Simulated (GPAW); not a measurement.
# O/Co(0001): work function by functional and basis

Wanted: work functions and dipole of O/Co(0001), with the cost of each level.

Program: GPAW 26.7.0. Level of theory: GPAW, PAW setups; slab in vacuum, relaxation, in the first sound run; inputs show where later runs differ. Results are calculated unless marked as measured.

## (1) Set-up

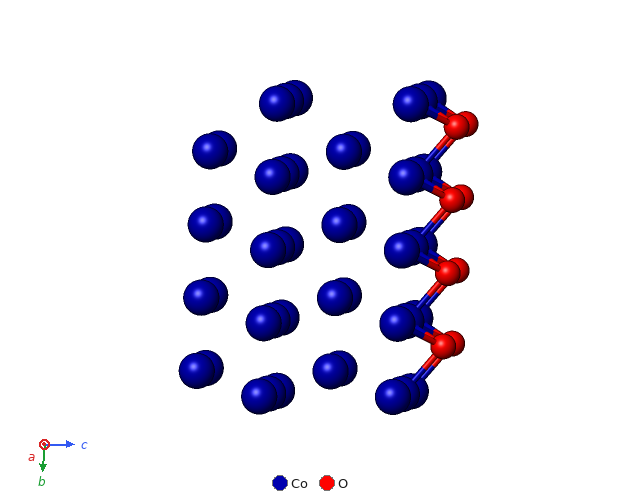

The starting structure, seen from the side, with the c axis across the page (cobalt blue, oxygen red). 2×4×1 cells are drawn. Bonds to atoms that aren't drawn are left out. Some periodic images of atoms are drawn too.

The cell holds 5 atoms: 4 Co and 1 O. Its edges and angles: a = 2.510 Å, b = 2.510 Å, c = 23.366 Å, α = 90.0°, β = 90.0°, γ = 60.0°. Vacuum lies along c.

## (2) Relaxation

Forces are removed first; all later runs use this geometry. The lowest 2 atoms are held at bulk positions and keep their forces.

The input, run.py:

```python
import json
import numpy as np
from ase import Atoms
from ase.constraints import FixAtoms
from ase.optimize import BFGS
from gpaw import GPAW, PW

slab = Atoms(
    ['Co', 'Co', 'Co', 'Co', 'O'],
    positions=[
        [2.51000, 1.44915, 8.00000],
        [0.00000, 0.00000, 10.03561],
        [2.51000, 1.44915, 12.07122],
        [0.00000, 0.00000, 14.10683],
        [1.25500, 0.72457, 15.36634]],
    cell=[[2.51, 0.0, 0.0], [1.255, 2.17372, 0.0], [0.0, 0.0, 23.36634]],
    pbc=[True, True, False],
    magmoms=[1.7, 1.7, 1.7, 1.7, 0.0])

slab.calc = GPAW(mode=PW(500), xc='PBE', kpts={'size': (14, 14, 1), 'gamma': True},
                 occupations={'name': 'fermi-dirac', 'width': 0.1}, nbands='160%',
                 convergence={'density': 1e-05}, maxiter=200,
                 poissonsolver={'dipolelayer': 'xy'},
                 symmetry={'tolerance': 1e-3, 'extra_ids': [1, 1, 0, 0, 0]}, txt='slab.txt')
result = {}
slab.set_constraint(FixAtoms([0, 1]))
path = []
opt = BFGS(slab, maxstep=0.2)
opt.attach(lambda: path.append((slab.get_potential_energy(), slab.positions.tolist(), slab.get_forces().tolist())))
result['relaxed'] = bool(opt.run(fmax=0.03, steps=40))
result['path'] = path
energy = slab.get_potential_energy()
fermi = slab.calc.get_fermi_level()
v = slab.calc.get_electrostatic_potential().mean((0, 1)) - fermi
n = slab.calc.get_pseudo_density().mean((0, 1))
L = slab.cell[2, 2]
z = np.arange(len(v)) * L / len(v)
low, high = slab.positions[:, 2].min(), slab.positions[:, 2].max()
below, above = np.interp([low - 5.8, high + 5.8], z, v)
slopes = [np.interp(x, z, np.gradient(v, z)) for x in (low - 5.8, high + 5.8)]
eps = np.array([[slab.calc.get_eigenvalues(k, s) for k in range(len(slab.calc.get_ibz_k_points()))]
                for s in range(slab.calc.get_number_of_spins())]) - fermi
top, bottom = eps[eps < 0].max(), eps[eps > 0].min()
dipole = slab.get_dipole_moment()[2]
print(f'energy {energy:.4f} eV, Fermi level {fermi:.4f} eV, dipole {dipole:.5f} e A')
print(f'potential 5.8 A off the faces, from the Fermi level: lower {below:.4f} eV, upper {above:.4f} eV')
print(f'slope of the potential there: lower {slopes[0]:.5f}, upper {slopes[1]:.5f} eV/A')
print(f'nearest levels on the mesh: {top:.4f} and {bottom:.4f} eV')
print('magnetic moment', round(slab.get_magnetic_moment(), 3))
result.update(energy=energy, fermi=fermi, dipole=dipole, below=below, above=above, slopes=slopes, edges=[top, bottom],
              z=z.tolist(), v=v.tolist(), n=n.tolist(), positions=slab.positions.tolist(),
              forces=slab.get_forces(apply_constraint=False).tolist(), moments=slab.get_magnetic_moments().tolist())
json.dump(result, open('result.json', 'w'))
```

Launch:

```console
$ OMP_NUM_THREADS=1 OPENBLAS_NUM_THREADS=1 python run.py
```

The log of the run:

```text
Step          Energy          fmax
BFGS:    0      -37.406572        3.190947
BFGS:    1      -37.637162        2.177249
BFGS:    2      -37.696046        2.009446
BFGS:    3      -37.764500        0.378204
BFGS:    4      -37.767324        0.068185
BFGS:    5      -37.767432        0.053413
BFGS:    6      -37.767509        0.034785
BFGS:    7      -37.767578        0.021726
energy -37.6790 eV, Fermi level 0.4639 eV, dipole -0.05556 e A
potential 5.8 A off the faces, from the Fermi level: lower 4.9603 eV, upper 6.8094 eV
slope of the potential there: lower 0.00016, upper 0.00063 eV/A
nearest levels on the mesh: -0.0206 and 0.0025 eV
magnetic moment 5.244
```

Elapsed: 69 min, on 1 thread of Arm Neoverse N1, shared host; peak memory 0.31 GiB.

The steps of the relaxation:

```
step  energy less that of the first step (eV)  largest force (eV/Å)
   1                                   0.0000                3.1909
   2                                  -0.2311                2.1772
   3                                  -0.2942                2.0094
   4                                  -0.3593                0.3782
   5                                  -0.3626                0.0682
   6                                  -0.3628                0.0534
   7                                  -0.3629                0.0348
   8                                  -0.3630                0.0217
```

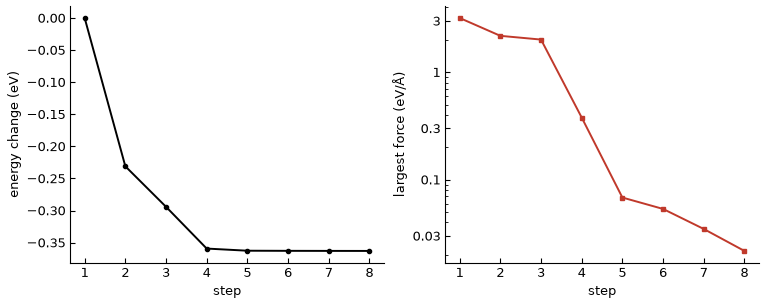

Energy and largest force along the relaxation.

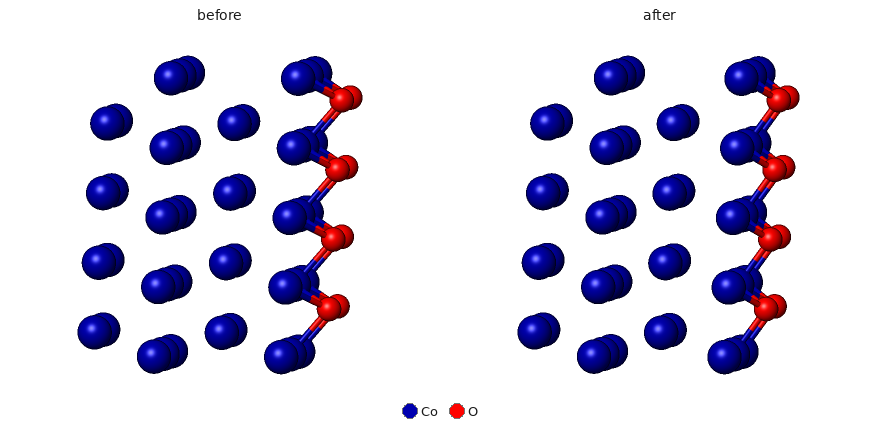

The structure before and after the relaxation, drawn at the same scale. Bonds to atoms that aren't drawn are left out.

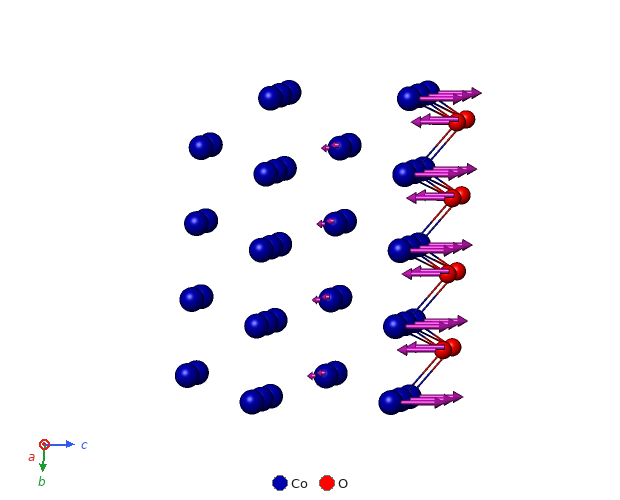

Displacements in the relaxation, exaggerated; the longest in the cell stands for 0.11 Å. Bonds to atoms that aren't drawn are left out. 2×4×1 cells are drawn. Some periodic images of atoms are drawn too.

The atoms that moved most (Å):

| atom | dx | dy | dz | length |
| --- | --- | --- | --- | --- |
| Co4 | 0.000 | 0.000 | 0.107 | 0.107 |
| O5 | 0.000 | 0.000 | -0.094 | 0.094 |
| Co3 | 0.000 | 0.000 | -0.022 | 0.022 |

Final coordinates:

```xyz
5
Lattice="2.5100 0.0000 0.0000 1.2550 2.1737 0.0000 0.0000 0.0000 23.3663" Properties=species:S:1:pos:R:3
Co    2.5100    1.4491    8.0000
Co    0.0000    0.0000   10.0356
Co    2.5100    1.4491   12.0496
Co    0.0000    0.0000   14.2136
O     1.2550    0.7246   15.2721
```

This step gave:

```yaml
dipole_along_the_normal: -0.05556 e·Å
levels_nearest_the_fermi_level_on_the_mesh: -0.02059, 0.002534 eV from the Fermi level
upper_work_function: 6.809 eV
lower_work_function: 4.960 eV
site_moments: 1.797, 1.708, 1.740, 0.2033, -0.006995 μB
sum_of_the_site_moments: 5.442 μB
```

The electrostatic potential energy of an electron (without an applied field's), less the Fermi level, planar mean oscillates, so the rows of the table below give means over windows of 2.06 Å about each position, cut where the curve ends. Its maxima inside the range that stand out by 2 % of the span (Å: eV): 9.0: -0.737, 11.0: -0.895, 13.1: 0.110, 14.9: -10.4, 22.8: 6.81. Its minima: 8.0: -23.6, 10.0: -23.7, 12.1: -23.8, 14.2: -24.7, 15.2: -16.5.

Electrostatic potential energy of an electron (without an applied field's), less the Fermi level, planar mean against z; means over each step:

```csv
z (Å),"electrostatic potential energy of an electron (without an applied field's), less the Fermi level, planar mean (eV)"
1.03,5.05
3.09,4.96
5.15,4.87
7.21,-6.14
9.27,-10.5
11.33,-10.7
13.39,-9.53
15.45,-5.96
17.51,6.76
19.57,6.81
21.63,6.81
```

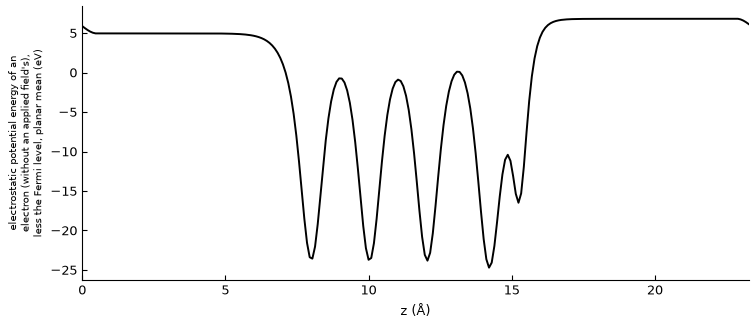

Electrostatic potential energy of an electron (without an applied field's), less the Fermi level, planar mean, plotted against z.

The pseudo valence density, planar mean oscillates, so the rows of the table below give means over windows of 2.5 Å about each position, cut where the curve ends. Its maxima inside the range that stand out by 2 % of the span (Å: e/Å³): 8.0: 1.79, 10.1: 1.77, 12.0: 1.72, 14.2: 1.83, 15.3: 1.29. Its minima: 9.0: 0.301, 11.0: 0.308, 13.1: 0.262, 14.8: 0.945.

Pseudo valence density, planar mean against z; means over each step:

```
z (Å)  pseudo valence density, planar mean (e/Å³)
  2.5                                      6.8e-6
  5.0                                     0.00337
  7.5                                       0.620
 10.0                                       0.724
 12.5                                       0.732
 15.0                                       0.992
 17.5                                     0.00762
 20.0                                      2.4e-6
```

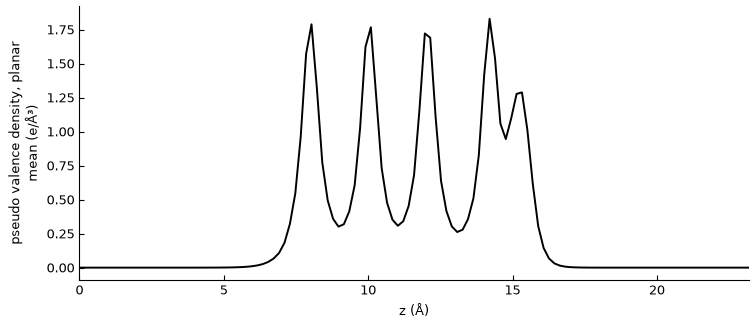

Pseudo valence density, planar mean against z.

Site moment by atom:

```csv
atom,site moment (μB)
Co1,1.80
Co2,1.71
Co3,1.74
Co4,0.20
O5,-0.01
```

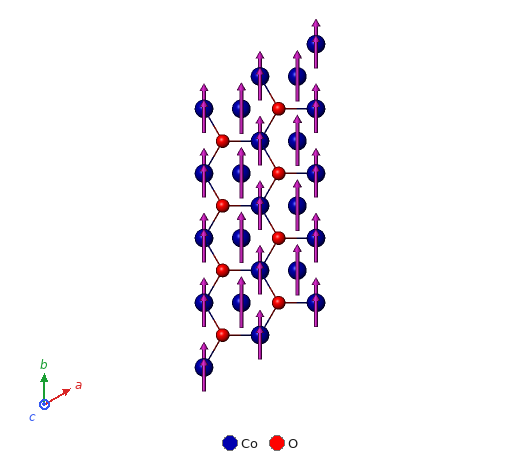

Site moment as arrows, the longest 1.80 μB. Up and down stand for the sign. Arrows give size and sign along the axis of quantisation, drawn up and down the page. Each arrow also spans its atom, so small moments look longer than they are. Bonds to atoms that aren't drawn are left out. 2×4×1 cells are drawn. Some periodic images of atoms are drawn too.

The relaxation lowered the energy of the cell by 0.363 eV (energies extrapolated to zero smearing; the optimiser's log prints free energies). The largest force left on a free atom is 0.022 eV/Å.

## (3) The slab's potential

With the geometry fixed, the planar mean of the potential gives the vacuum level on each side.

This step: GPAW, PAW setups; slab in vacuum (GPAW 26.7.0).

run.py, as its differences from that of step 2:

```diff
@@ -3,4 +3,2 @@
 from ase import Atoms
-from ase.constraints import FixAtoms
-from ase.optimize import BFGS
 from gpaw import GPAW, PW
@@ -12,5 +10,5 @@
         [0.00000, 0.00000, 10.03561],
-        [2.51000, 1.44915, 12.07122],
-        [0.00000, 0.00000, 14.10683],
-        [1.25500, 0.72457, 15.36634]],
+        [2.51000, 1.44915, 12.04964],
+        [-0.00000, -0.00000, 14.21363],
+        [1.25500, 0.72457, 15.27208]],
     cell=[[2.51, 0.0, 0.0], [1.255, 2.17372, 0.0], [0.0, 0.0, 23.36634]],
@@ -23,10 +21,4 @@
                  poissonsolver={'dipolelayer': 'xy'},
-                 symmetry={'tolerance': 1e-3, 'extra_ids': [1, 1, 0, 0, 0]}, txt='slab.txt')
+                 symmetry={'tolerance': 1e-3}, txt='slab.txt')
 result = {}
-slab.set_constraint(FixAtoms([0, 1]))
-path = []
-opt = BFGS(slab, maxstep=0.2)
-opt.attach(lambda: path.append((slab.get_potential_energy(), slab.positions.tolist(), slab.get_forces().tolist())))
-result['relaxed'] = bool(opt.run(fmax=0.03, steps=40))
-result['path'] = path
 energy = slab.get_potential_energy()
```

The log of the run:

```text
energy -37.6790 eV, Fermi level 0.4639 eV, dipole -0.05556 e A
potential 5.8 A off the faces, from the Fermi level: lower 4.9602 eV, upper 6.8093 eV
slope of the potential there: lower 0.00015, upper 0.00063 eV/A
nearest levels on the mesh: -0.0206 and 0.0025 eV
magnetic moment 5.244
```

The job ended after 14 min (1 thread; peak memory 0.3 GiB).

This step gave:

- levels nearest the Fermi level on the mesh: -0.02059, 0.002535 eV from the Fermi level
- site moments: 1.797, 1.708, 1.740, 0.2032, -0.006998 μB

The electrostatic potential energy of an electron (without an applied field's), less the Fermi level, planar mean oscillates, so the rows of the table below give means over windows of 2.06 Å about each position, cut where the curve ends. Its maxima inside the range that stand out by 2 % of the span (Å: eV): 9.0: -0.737, 11.0: -0.895, 13.1: 0.110, 14.9: -10.4, 22.8: 6.81. Its minima: 8.0: -23.6, 10.0: -23.7, 12.1: -23.8, 14.2: -24.7, 15.2: -16.5.

Table of electrostatic potential energy of an electron (without an applied field's), less the Fermi level, planar mean by z; means over each step:

| z (Å) | electrostatic potential energy of an electron (without an applied field's), less the Fermi level, planar mean (eV) |
| --- | --- |
| 1.03 | 5.05 |
| 3.09 | 4.96 |
| 5.15 | 4.87 |
| 7.21 | -6.14 |
| 9.27 | -10.5 |
| 11.33 | -10.7 |
| 13.39 | -9.53 |
| 15.45 | -5.96 |
| 17.51 | 6.76 |
| 19.57 | 6.81 |
| 21.63 | 6.81 |

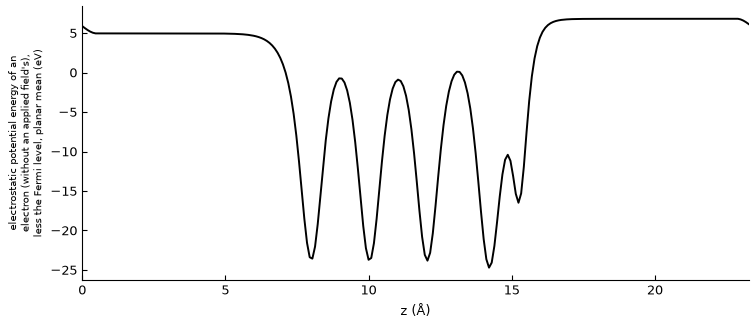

Electrostatic potential energy of an electron (without an applied field's), less the Fermi level, planar mean against z.

The pseudo valence density, planar mean oscillates, so the rows of the table below give means over windows of 2 Å about each position, cut where the curve ends. Its maxima inside the range that stand out by 2 % of the span (Å: e/Å³): 8.0: 1.79, 10.1: 1.77, 12.0: 1.72, 14.2: 1.83, 15.3: 1.29. Its minima: 9.0: 0.301, 11.0: 0.308, 13.1: 0.262, 14.8: 0.945.

The pseudo valence density, planar mean by z; means over each step:

| z (Å) | pseudo valence density, planar mean (e/Å³) |
| --- | --- |
| 4 | 1.8e-4 |
| 6 | 0.0278 |
| 8 | 0.795 |
| 10 | 0.820 |
| 12 | 0.814 |
| 14 | 0.922 |
| 16 | 0.470 |
| 18 | 5.3e-4 |
| 20 | 1.9e-6 |

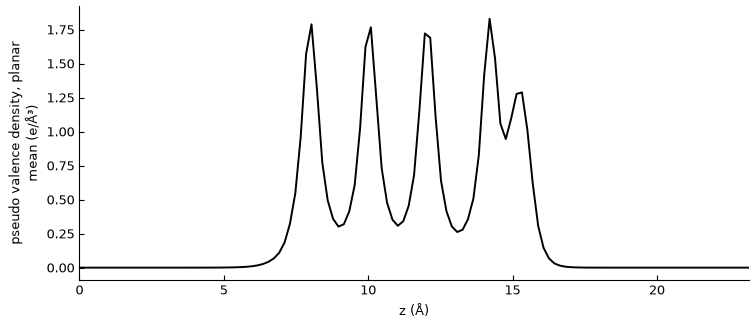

Pseudo valence density, planar mean, plotted against z.

Force by atom:

```
atom  x (eV/Å)  y (eV/Å)  z (eV/Å)   size
 Co1     0.000     0.000     0.359  0.359
 Co2     0.000     0.000    -0.296  0.296
 Co3     0.000     0.000    -0.007  0.007
 Co4     0.000     0.000    -0.018  0.018
  O5     0.000     0.000     0.022  0.022
```

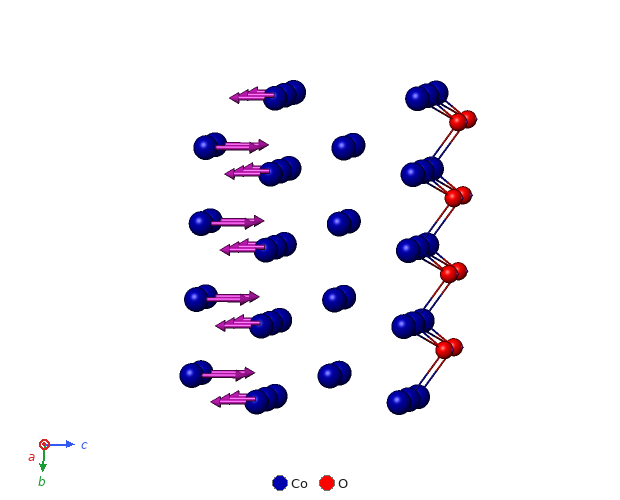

Force as arrows, the longest 0.359 eV/Å. Bonds to atoms that aren't drawn are left out. 2×4×1 cells are drawn. Some periodic images of atoms are drawn too.

The potential is flat to 6.3e-4 eV/Å where it is read, so the vacuum is wide enough.

## (4) OptPBE vdW: xc = "optPBE-vdW"

The same geometry under optPBE-vdW, to see how far the functional moves the levels against the vacuum (the van der Waals functionals take revPBE setups).

run.py, as its differences from that of step 3:

```diff
@@ -17,3 +17,3 @@
 
-slab.calc = GPAW(mode=PW(500), xc='PBE', kpts={'size': (14, 14, 1), 'gamma': True},
+slab.calc = GPAW(mode=PW(500), xc='optPBE-vdW', kpts={'size': (14, 14, 1), 'gamma': True},
                  occupations={'name': 'fermi-dirac', 'width': 0.1}, nbands='160%',
```

The log of the run:

```text
energy -78.1423 eV, Fermi level 0.2621 eV, dipole -0.06157 e A
potential 5.8 A off the faces, from the Fermi level: lower 5.1347 eV, upper 7.1835 eV
slope of the potential there: lower 0.00012, upper 0.00065 eV/A
nearest levels on the mesh: -0.0085 and 0.0202 eV
magnetic moment 5.078
```

Wall time 11 min (1 thread); peak memory 0.44 GiB.

Numbers from this step:

```yaml
dipole_along_the_normal: -0.06157 e·Å
levels_nearest_the_fermi_level_on_the_mesh: -0.008513, 0.02021 eV from the Fermi level
upper_work_function: 7.184 eV
lower_work_function: 5.135 eV
site_moments: 1.753, 1.663, 1.679, 0.1700, -0.008093 μB
sum_of_the_site_moments: 5.257 μB
```

The electrostatic potential energy of an electron (without an applied field's), less the Fermi level, planar mean oscillates, so the rows of the table below give means over windows of 2.06 Å about each position, cut where the curve ends. Its maxima inside the range that stand out by 2 % of the span (Å: eV): 9.0: -0.780, 11.0: -0.936, 13.1: 0.0885, 14.9: -10.2, 22.8: 7.18. Its minima: 8.0: -23.4, 10.0: -23.5, 12.1: -23.6, 14.2: -24.5, 15.2: -16.3.

The electrostatic potential energy of an electron (without an applied field's), less the Fermi level, planar mean by z; means over each step:

```csv
z (Å),"electrostatic potential energy of an electron (without an applied field's), less the Fermi level, planar mean (eV)"
1.03,5.23
3.09,5.13
5.15,5.02
7.21,-6.04
9.27,-10.4
11.33,-10.6
13.39,-9.46
15.45,-5.73
17.51,7.12
19.57,7.18
21.63,7.18
```

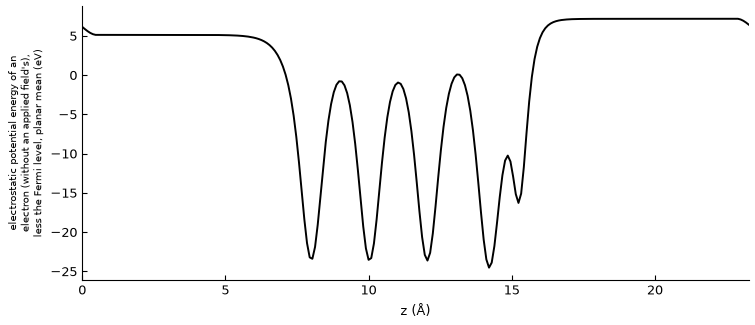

Electrostatic potential energy of an electron (without an applied field's), less the Fermi level, planar mean against z.

The pseudo valence density, planar mean oscillates, so the rows of the table below give means over windows of 2 Å about each position, cut where the curve ends. Its maxima inside the range that stand out by 2 % of the span (Å: e/Å³): 8.0: 1.80, 10.1: 1.78, 12.0: 1.73, 14.2: 1.84, 15.3: 1.29. Its minima: 9.0: 0.297, 11.0: 0.302, 13.1: 0.258, 14.8: 0.942.

Pseudo valence density, planar mean against z; means over each step:

| z (Å) | pseudo valence density, planar mean (e/Å³) |
| --- | --- |
| 2 | 2.5e-6 |
| 4 | 2.3e-4 |
| 6 | 0.0278 |
| 8 | 0.795 |
| 10 | 0.820 |
| 12 | 0.815 |
| 14 | 0.921 |
| 16 | 0.470 |
| 18 | 6.0e-4 |
| 20 | 2.2e-6 |

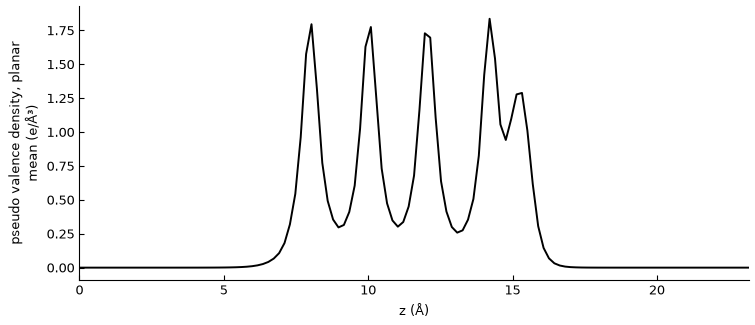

Pseudo valence density, planar mean against z.

Force by atom:

| atom | x (eV/Å) | y (eV/Å) | z (eV/Å) | size |
| --- | --- | --- | --- | --- |
| Co1 | 0.000 | 0.000 | 0.174 | 0.174 |
| Co2 | 0.000 | 0.000 | -0.291 | 0.291 |
| Co3 | 0.000 | 0.000 | 0.027 | 0.027 |
| Co4 | 0.000 | 0.000 | -0.214 | 0.214 |
| O5 | 0.000 | 0.000 | 0.387 | 0.387 |

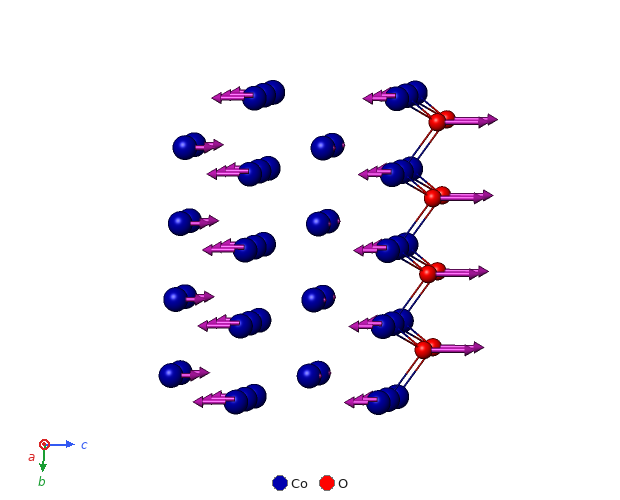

Force as arrows, the longest 0.387 eV/Å. Bonds to atoms that aren't drawn are left out. 2×4×1 cells are drawn. Some periodic images of atoms are drawn too.

The upper face's work function is 7.184 eV, against 6.809 eV in the first plane-wave PBE run at this geometry.

[end of part 1 of 2]

[Logs are printed without paths, hosts, clocks, repeated set-up lines and the standing remarks that a program may print on its own settings, such as how far it seeks lower states.]

[Hosts, paths, dates, database ids (printed as entryN), source tags and the programs' standing remarks are cut or masked in the printed files.]
